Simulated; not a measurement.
**GaH3Cl2: molecular dynamics (part 3 of 3)**

Continued. System: GaH3Cl2. Method: RKS PBE/def2-SVP. It belongs to a series of runs on one base structure; here: dynamics from the highest image of the converged band.

Geometry of the input (Å):
```
Ga -0.0240  -0.3752  -0.1146
Cl -0.1132  0.0383  2.3576
H  1.3748  0.0531  -0.6484
Cl -1.9177  0.2066  -0.9744
H  -0.1677  -1.9007  0.6250
H  -0.1757  -1.2768  1.5931
```

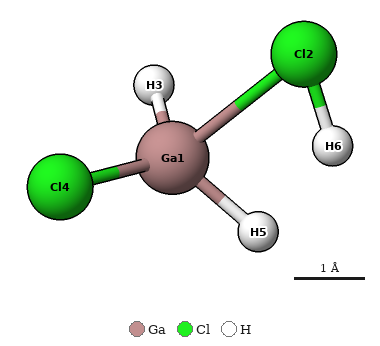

The geometry at step 86 of the log (ball-and-stick view, seen at a tilt; atoms are numbered from 1 in the order of the input).

Log, continued
```
md step   199: t =    99.50 fs  T =   487.7 K  F+E_penalty+E_count = -77440.25975336 eV  E_kin = 0.252147 eV  conserved = -77440.00760623 eV  (24 SCF iters)
these checks for a lower state are left out or cut short: starts, cluster_reference, orbital_swaps, neighbouring_geometries, increment
919 factors; their error is unknown
mean field -77440.25170315 eV, -2845.8767592029 hartree, gradient 1.7e-5 eV, S^2 0.000000; 0 other end points of the search recorded, 0 dependent functions left out
the calculation of the forces begins
reference -77440.25174094 eV, -2845.8767605916 hartree; 34, 34 occupied and 49, 49 virtual orbitals, 919 factors
919 factors; their error is unknown
mean field evaluation 1312: about -77438.6369 eV, gradient 3.3e1 eV
mean field -77440.25170315 eV, -2845.8767592029 hartree, gradient 1.7e-5 eV, S^2 0.000000; 1 other end points of the search recorded, 0 dependent functions left out
the calculation of the forces begins
reference -77440.25174094 eV, -2845.8767605915 hartree; 34, 34 occupied and 49, 49 virtual orbitals, 919 factors
md step   200: t =   100.00 fs  T =   472.7 K  F+E_penalty+E_count = -77440.25170315 eV  E_kin = 0.244395 eV  conserved = -77440.00730794 eV  (25 SCF iters)
```

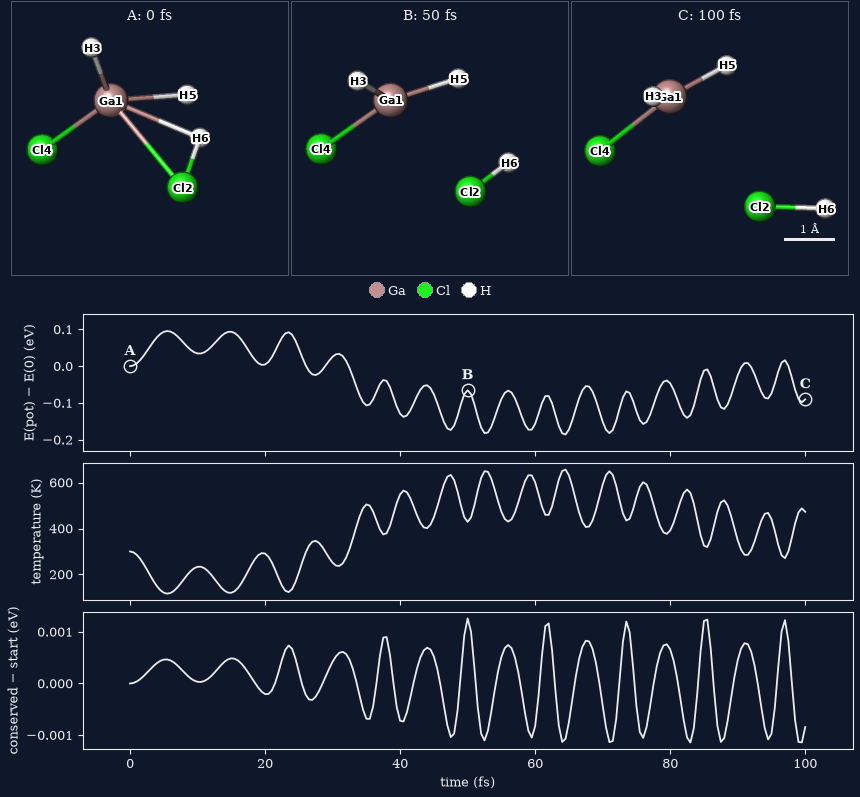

Frames of the molecular dynamics (ball-and-stick, seen at a tilt) above the curves, on which the letters mark them. The trajectory kept here has 201 frames over 100 fs. The temperature starts at 300 K, ranges from 116 to 657 K and averages 481 K over the second half. The potential energy ends 0.090 eV below its first value. The conserved quantity stays within 0.0024 eV. After an unweighted best fit of the last frame on the first, the root-mean-square displacement is 0.96 Å, and H6 has moved furthest (1.85 Å).

```
Total energy: -77440.25174094 eV, -2845.8767605915 hartree
Atom 0 at    -0.018124    -0.433840    -0.317218 Å, force    -0.583878     0.481592     0.052695 eV/Å
Atom 1 at    -0.053493     0.089390     2.822924 Å, force     0.068581    -0.337954     0.439731 eV/Å
Atom 2 at     1.050579     0.673740     0.006391 Å, force    -0.066238    -0.009701    -0.199551 eV/Å
Atom 3 at    -1.993226     0.242920    -1.097005 Å, force     0.562827    -0.072995     0.202546 eV/Å
Atom 4 at     0.008614    -1.972564    -0.208515 Å, force     0.134441    -0.408316    -0.003731 eV/Å
Atom 5 at     0.124924    -0.848428     3.734769 Å, force    -0.115732     0.347374    -0.491691 eV/Å
Dipole moment:     0.441534    -0.294421     0.560696 e Å
```

Trajectory as extended XYZ (Å, eV, eV/Å), 15 of the 201 frames kept, from step=0 to step=200
```
6
Properties=species:S:1:pos:R:3:forces:R:3 step=0 time_fs=0.0 energy=-77440.16158 temperature=300.0
Ga   -0.0240   -0.3752   -0.1146   -0.0012  -0.0008   0.0000
Cl   -0.1132    0.0383    2.3576   -0.0007   0.0007   0.0013
H     1.3748    0.0531   -0.6484    0.0012  -0.0005  -0.0004
Cl   -1.9177    0.2066   -0.9744   -0.0002  -0.0001   0.0003
H    -0.1677   -1.9007    0.6250    0.0002   0.0019   0.0000
H    -0.1757   -1.2768    1.5931    0.0006  -0.0012  -0.0012
6
Properties=species:S:1:pos:R:3:forces:R:3 step=14 time_fs=7.0 energy=-77440.08002 temperature=142.9
Ga   -0.0188   -0.3743   -0.1132   -0.5006  -0.5910  -0.0149
Cl   -0.1023    0.0323    2.3701    0.0301   0.8788   0.5882
H     1.3564    0.1025   -0.6606    0.0568  -0.0350   0.0232
Cl   -1.9334    0.2073   -0.9939    0.2940  -0.0452   0.1422
H    -0.2490   -1.9218    0.7284    0.1240   0.4792  -0.6806
H    -0.2625   -1.1872    1.6503   -0.0043  -0.6869  -0.0581
6
Properties=species:S:1:pos:R:3:forces:R:3 step=29 time_fs=14.5 energy=-77440.06850 temperature=120.9
Ga   -0.0167   -0.3762   -0.1121   -0.4723   0.5701  -0.5019
Cl   -0.0908    0.0346    2.3898   -0.2061  -0.5745  -0.0946
H     1.3546    0.1345   -0.6592   -0.0387  -0.0495   0.0653
Cl   -1.9459    0.2074   -1.0127    0.4673  -0.0262   0.2127
H    -0.2902   -1.7989    0.5744   -0.0540  -0.8333   0.2648
H    -0.3319   -1.2972    1.6956    0.3038   0.9133   0.0537
6
Properties=species:S:1:pos:R:3:forces:R:3 step=43 time_fs=21.5 energy=-77440.12000 temperature=219.6
Ga   -0.0184   -0.3762   -0.1142   -0.7989  -0.7982  -0.8295
Cl   -0.0823    0.0325    2.4087    0.0966   1.0086   0.7686
H     1.3477    0.1502   -0.6295    0.0923   0.1616   0.0471
Cl   -1.9514    0.2073   -1.0273    0.4897   0.1098   0.2483
H    -0.3215   -1.9204    0.4682    0.2873   0.5453  -0.1061
H    -0.2851   -1.1105    1.7713   -0.1669  -1.0271  -0.1284
6
Properties=species:S:1:pos:R:3:forces:R:3 step=57 time_fs=28.5 energy=-77440.17135 temperature=318.9
Ga   -0.0248   -0.3799   -0.1217   -0.2777  -0.0203  -0.8602
Cl   -0.0734    0.0389    2.4349   -0.2266  -0.8199  -0.2215
H     1.3584    0.2232   -0.5728   -0.2053   0.0492   0.0925
Cl   -1.9503    0.2084   -1.0387    0.4430   0.0925   0.2472
H    -0.2479   -1.8962    0.3627    0.0947  -0.0910   0.3003
H    -0.2720   -1.2137    1.8187    0.1720   0.7895   0.4416
6
Properties=species:S:1:pos:R:3:forces:R:3 step=71 time_fs=35.5 energy=-77440.26557 temperature=499.8
Ga   -0.0335   -0.3845   -0.1352   -0.1859  -0.1953  -0.6714
Cl   -0.0665    0.0405    2.4619   -0.0228   0.7756   0.5414
H     1.3027    0.3366   -0.4832    0.0163   0.1905  -0.0536
Cl   -1.9436    0.2108   -1.0469    0.2701   0.0736   0.1935
H    -0.1219   -1.8919    0.3645   -0.0157  -0.1137   0.0644
H    -0.2199   -1.1614    1.9951   -0.0620  -0.7308  -0.0743
6
Properties=species:S:1:pos:R:3:forces:R:3 step=86 time_fs=43.0 energy=-77440.22568 temperature=425.0
Ga   -0.0438   -0.3906   -0.1540    0.3669  -0.3504  -0.0046
Cl   -0.0603    0.0490    2.4961   -0.2647  -1.6737  -0.0882
H     1.2218    0.5266   -0.4066   -0.1821  -0.1317  -0.0654
Cl   -1.9325    0.2144   -1.0529   -0.0114  -0.0077   0.0805
H     0.0003   -1.9275    0.3998   -0.0809   0.3572  -0.2662
H    -0.1634   -1.3134    2.1929    0.1721   1.8063   0.3438
6
Properties=species:S:1:pos:R:3:forces:R:3 step=100 time_fs=50.0 energy=-77440.22701 temperature=429.0
Ga   -0.0512   -0.3982   -0.1725    0.4526   0.6517  -0.2101
Cl   -0.0566    0.0502    2.5309   -0.0445   2.9460   0.4150
H     1.0850    0.6681   -0.3684    0.0558  -0.0624  -0.0792
Cl   -1.9223    0.2177   -1.0573   -0.3613  -0.0041  -0.0502
H     0.0824   -1.8465    0.3246   -0.0404  -0.6463   0.0117
H    -0.0821   -1.1694    2.4402   -0.0622  -2.8850  -0.0872
6
Properties=species:S:1:pos:R:3:forces:R:3 step=114 time_fs=57.0 energy=-77440.24864 temperature=469.4
Ga   -0.0554   -0.4031   -0.1917    0.6273  -0.2673   0.2068
Cl   -0.0541    0.0607    2.5691   -0.0144  -2.0037   0.2903
H     0.9700    0.7721   -0.3632    0.2156  -0.1348   0.0078
Cl   -1.9169    0.2210   -1.0624   -0.6427  -0.0238  -0.1301
H     0.1386   -1.9486    0.2184   -0.1034   0.4058  -0.2100
H    -0.0066   -1.3186    2.7036   -0.0825   2.0238  -0.1648
6
Properties=species:S:1:pos:R:3:forces:R:3 step=129 time_fs=64.5 energy=-77440.34709 temperature=656.7
Ga   -0.0553   -0.4090   -0.2113    0.6486   0.3797  -0.0766
Cl   -0.0527    0.0637    2.6115   -0.0372  -0.1555   0.0786
H     0.9442    0.8074   -0.3509    0.1166  -0.2263   0.1128
Cl   -1.9204    0.2242   -1.0697   -0.6757   0.0078  -0.1074
H     0.1537   -1.9353    0.0287   -0.0097  -0.1624   0.0803
H     0.0659   -1.1761    3.0061   -0.0426   0.1567  -0.0876
6
Properties=species:S:1:pos:R:3:forces:R:3 step=143 time_fs=71.5 energy=-77440.33492 temperature=633.1
Ga   -0.0508   -0.4127   -0.2300    0.3720  -0.0233  -0.1878
Cl   -0.0518    0.0670    2.6526   -0.1393   0.7240  -0.3325
H     0.9879    0.7505   -0.2897    0.1772   0.0639   0.1038
Cl   -1.9326    0.2273   -1.0778   -0.4368   0.0308   0.0019
H     0.1562   -1.9619   -0.1260   -0.0379  -0.0749   0.1524
H     0.1097   -1.0601    3.2295    0.0648  -0.7205   0.2622
6
Properties=species:S:1:pos:R:3:forces:R:3 step=157 time_fs=78.5 energy=-77440.21841 temperature=411.1
Ga   -0.0435   -0.4163   -0.2499    0.4409  -0.3697  -0.1719
Cl   -0.0521    0.0730    2.6917    0.2735  -1.5508   1.1962
H     1.0887    0.6963   -0.1831   -0.2160  -0.1115   0.0162
Cl   -1.9506    0.2308   -1.0859   -0.0572   0.0326   0.1243
H     0.1416   -2.0133   -0.2101   -0.0938   0.4326   0.1220
H     0.1590   -1.0377    3.4954   -0.3474   1.5667  -1.2868
6
Properties=species:S:1:pos:R:3:forces:R:3 step=171 time_fs=85.5 energy=-77440.17035 temperature=319.4
Ga   -0.0337   -0.4216   -0.2710   -0.1676   0.3641  -0.1958
Cl   -0.0515    0.0739    2.7362   -0.5129   2.3181  -1.8715
H     1.1163    0.6169   -0.0689   -0.0544   0.2212  -0.0747
Cl   -1.9693    0.2347   -1.0924    0.2843   0.0226   0.2071
H     0.0909   -1.9485   -0.2363    0.0107  -0.6273   0.0993
H     0.1450   -0.8293    3.5329    0.4399  -2.2988   1.8357
6
Properties=species:S:1:pos:R:3:forces:R:3 step=186 time_fs=93.0 energy=-77440.20838 temperature=390.5
Ga   -0.0242   -0.4264   -0.2949   -0.3839  -0.6353   0.0192
Cl   -0.0528    0.0828    2.7791    0.2066  -0.9375   1.0637
H     1.1058    0.6224    0.0136   -0.1137   0.0765  -0.1834
Cl   -1.9852    0.2391   -1.0964    0.5152  -0.0284   0.2271
H     0.0362   -2.0424   -0.2201    0.0443   0.5704  -0.0231
H     0.1589   -0.8762    3.7154   -0.2685   0.9543  -1.1034
6
Properties=species:S:1:pos:R:3:forces:R:3 step=200 time_fs=100.0 energy=-77440.25170 temperature=472.7
Ga   -0.0181   -0.4338   -0.3172   -0.5839   0.4816   0.0527
Cl   -0.0535    0.0894    2.8229    0.0686  -0.3380   0.4397
H     1.0506    0.6737    0.0064   -0.0662  -0.0097  -0.1996
Cl   -1.9932    0.2429   -1.0970    0.5628  -0.0730   0.2025
H     0.0086   -1.9726   -0.2085    0.1344  -0.4083  -0.0037
H     0.1249   -0.8484    3.7348   -0.1157   0.3474  -0.4917
```

Summary

```tsv
quantity	value
outcome	finished
mean temperature over the second half	481 K
trajectory	200 steps, 100 fs
ensemble	nve
temperature in the input	300.0 K
time step	0.5 fs
potential energy (last step)	−77440.2517 eV
mean-field energy (last step)	−77440.2517 eV
largest force (length of the vector) (last step)	0.759 eV/Å
wall time	7 min
peak memory	0.12 GiB
```

So short a trajectory is not equilibrated.

Hardware: one thread of Arm Neoverse V1. The host was shared with other jobs. The program was a development build.
